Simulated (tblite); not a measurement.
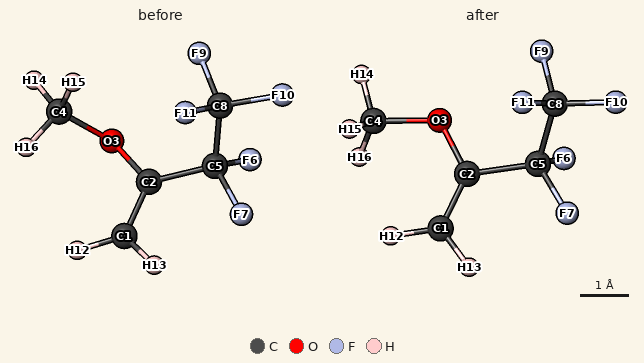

The structure of C₅H₅F₅O before (left) and after (right) a relaxation, at one scale.

The picture is a ball-and-stick view, seen at a tilt.

Theory: GFN2-xTB geometry optimisation, gas phase in tblite. 

Q: What changed between the two?

A: Over 124 geometry steps the energy falls by 18.7 kcal/mol. The atom that moves furthest after the best rigid fit is H15 (1.38 Å). Largest moves by element: H 1.38 Å, O 0.78 Å, F 0.43 Å, C 0.35 Å. Near-neighbour distances that change, for instance: C8–F10 1.403 → 1.331 Å, C2–O3 1.412 → 1.353 Å, C8–F11 1.388 → 1.338 Å, C4–H14 1.138 → 1.088 Å. Bond angles that change, for instance: O3–C2–C5 122.0° → 109.1°, C1–C2–O3 119.2° → 129.0°, O3–C4–H14 111.0° → 105.4°. Groups turn about C2–O3 by about 70°.

Run time: the GFN2-xTB geometry optimisation behind this (16 atoms in its input) took 2.7 s on one thread of Intel Xeon at 2.5 GHz, with a peak memory of 0.18 GiB. The host was shared with other jobs, which can slow a run.
